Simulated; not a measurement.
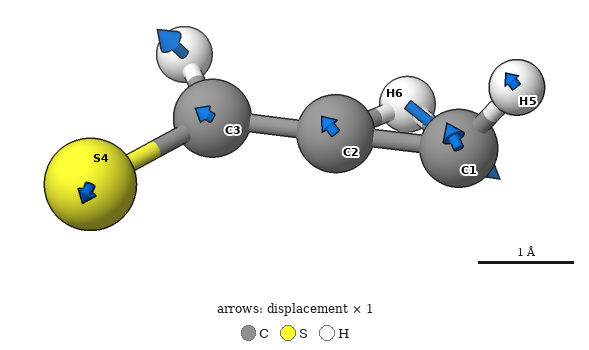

A relaxation of C3H3S (charge −1). The starting structure is drawn; blue arrows show the displacements, at their true length. The two geometries are superimposed by the best rigid fit.

The picture is a ball-and-stick view, seen from a free direction.



Method: RKS PBE-D4/def2-SVPD. (force threshold 0.03 eV/Å; at most 250 steps)

**Atoms of which element are displaced furthest, and by how much?**

Hydrogen: up to 1.27 Å, against 0.33 Å for carbon.

**What did the optimiser do to the structure, and how much energy did it gain?**

The largest move after the best rigid fit is that of an H atom, 1.27 Å. By element the largest moves are H 1.27 Å, C 0.33 Å, S 0.24 Å. Among the contacts that change: C–H 1.060 → 2.137 Å, C–H 1.062 → 1.110 Å, C–S 1.738 → 1.758 Å, C–C 1.314 → 1.333 Å. Bonds break: C–H (1.06 → 2.14 Å). Bond angles that change, for instance: C–C–H 51.9° → 122.6°, H–C–H 117.5° → 114.9°. The energy falls by 3.824 eV in 13 geometry steps. Largest force component: 6.7 eV/Å at the start, 0.018 eV/Å at the end.

Cost: a run of the calculation behind this (7 atoms in its input) needed 39 s on 2 threads of Intel Xeon Platinum 8175M. Command: `dft run in.yaml --threads 2 --pin off --events-out ev --progress --plain --max-ram 4352MiB`. The host was shared, so the time is rough. The program was a development build.
